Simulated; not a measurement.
**Atomic calculation, with input and output: Rg⁵⁺**

- system: the Rg⁵⁺ ion in the configuration [Rn] 5f14 6d5 7s1 (high spin).
- method: scalar-relativistic Kohn-Sham, PBE, spin-polarised, spherical densities, finite nucleus (the in-house radial solver)

**Input file**
```
Z 111
configuration [Rn] 5f14 6d5 7s1
relativity scalar-relativistic
functional pbe,pbe
spin polarised
nucleus finite rms 6.0522 fm
c 137.035999084
```

Energies in input and log are in hartree, lengths in bohr (the nuclear radius in fm).

Hardware: 1 CPU thread, shared host.

**Output**
```
1s      1   1.0000       -6892.22235307
2s      1   1.0000       -1398.46099865
2p      1   3.0000       -1058.35454637
3s      1   1.0000        -375.37513816
3p      1   3.0000        -284.51230262
3d      1   5.0000        -228.20738956
4s      1   1.0000        -108.14016018
4p      1   3.0000         -78.72780955
4d      1   5.0000         -57.29805836
4f      1   7.0000         -37.24722689
5s      1   1.0000         -29.36992935
5p      1   3.0000         -19.61666530
5d      1   5.0000         -11.85754064
5f      1   7.0000          -4.75448401
6s      1   1.0000          -7.05948271
6p      1   3.0000          -4.46638895
6d      1   5.0000          -2.46791051
7s      1   1.0000          -2.25770869
1s      2   1.0000       -6892.22133965
2s      2   1.0000       -1398.45214058
2p      2   3.0000       -1058.34623874
3s      2   1.0000        -375.37125824
3p      2   3.0000        -284.50839982
3d      2   5.0000        -228.20081452
4s      2   1.0000        -108.13232639
4p      2   3.0000         -78.72076258
4d      2   5.0000         -57.28967856
4f      2   7.0000         -37.23917659
5s      2   1.0000         -29.35195275
5p      2   3.0000         -19.60076597
5d      2   5.0000         -11.84129410
5f      2   7.0000          -4.72346307
6s      2   1.0000          -6.99140562
6p      2   3.0000          -4.34077249
6d      2   0.0000          -2.29969925
7s      2   0.0000          -2.10233410
Etot -45775.154237377676
Ekin 60099.82796079411
Encl -121317.42476551986
Eh 16111.196120837636
Exc -668.7535534895658
err 9.95980122310942e-09
it 15
```

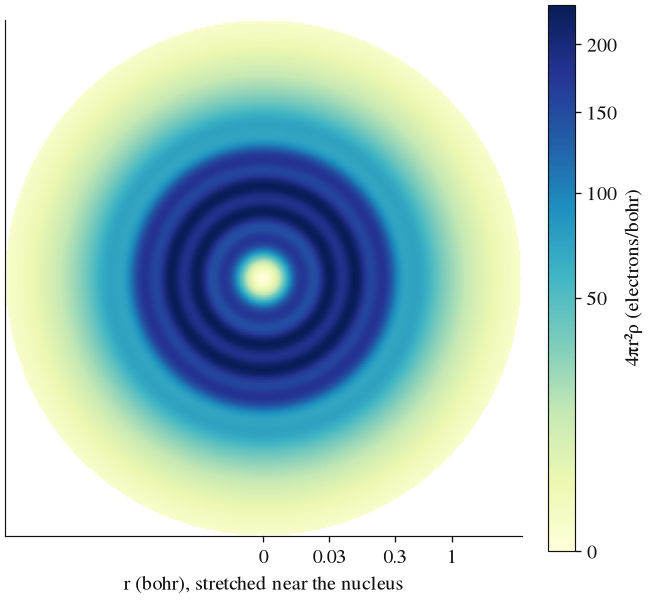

**Figure 1.** The radial density 4πr²ρ as a disc about the nucleus, with the radius drawn as r to the power 0.3. There are 5 maxima, at r = 0.00540, 0.0314, 0.0917, 0.216 and 0.496 bohr, parted by minima at 0.0124, 0.0559, 0.157 and 0.413 bohr, inside which lie 1.8, 10.5, 30.3 and 62.8 electrons. The outermost maximum rises little above the minimum before it. The configuration has 7 principal shells, so not every shell has a maximum of its own.

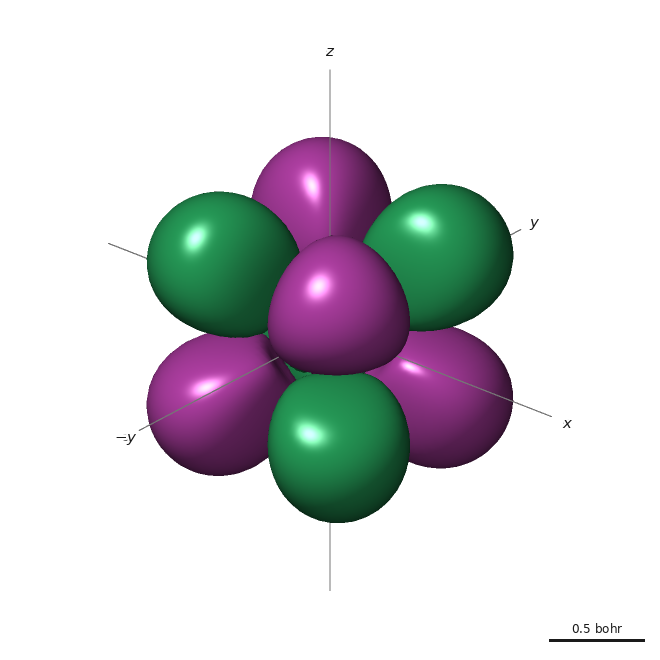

**Figure 2.** One occupied orbital of down spin is shown. The surface of constant |ψ| that holds about 80 % of the electron is drawn, green where ψ is positive and pink where it is negative. The radial function comes from the spherical calculation and is multiplied by a real spherical harmonic; the overall sign is chosen so that the largest lobe of P(r) is positive; at the scalar-relativistic level it is the large component. It is 5f(xyz) of down spin. It has the three coordinate planes as nodes and 1 radial node, at r = 0.305 bohr; the inner lobes are mostly hidden by the outer ones. The outermost maximum of P² lies at 0.625 bohr, ⟨r⟩ = 0.723 bohr, 90 % of the charge lies within 1.09 bohr, and the eigenvalue is −128.5 eV, with 7 electrons in the shell for this spin.

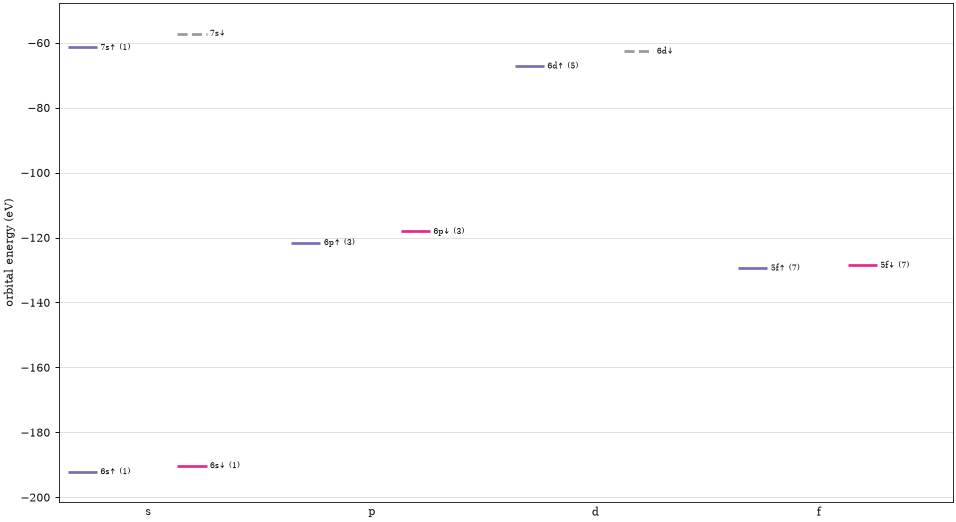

**Figure 3.** The outer levels are drawn (occupations in brackets, up spins at the left of each column and down spins at the right, empty levels dashed). The highest occupied level is 7s up at −61.4 eV. The highest 4 occupied levels, from the top down, are 7s up (−61.4 eV), 6d up (−67.2 eV), 6p down (−118.1 eV), 6p up (−121.5 eV). The lowest empty level drawn is 6d down at −62.6 eV. The largest exchange splitting (down less up) among the shells drawn in both spins is that of 6d, 4.58 eV. The order isn't aufbau: the empty 6d down level lies under the highest occupied one.

**Results in brief**

```
                       quantity                 value
                        outcome             converged
                   total energy   −45775.1542 hartree
                 kinetic energy    60099.8280 hartree
        electron–nucleus energy  −121317.4248 hartree
                 Hartree energy    16111.1961 hartree
    exchange–correlation energy   −668.753553 hartree
radius at density 0.001 e/bohr³             3.32 bohr
                 SCF iterations                    15
```

Time and hardware: the run behind this took 0.42 s of wall time on one thread (processor not recorded).
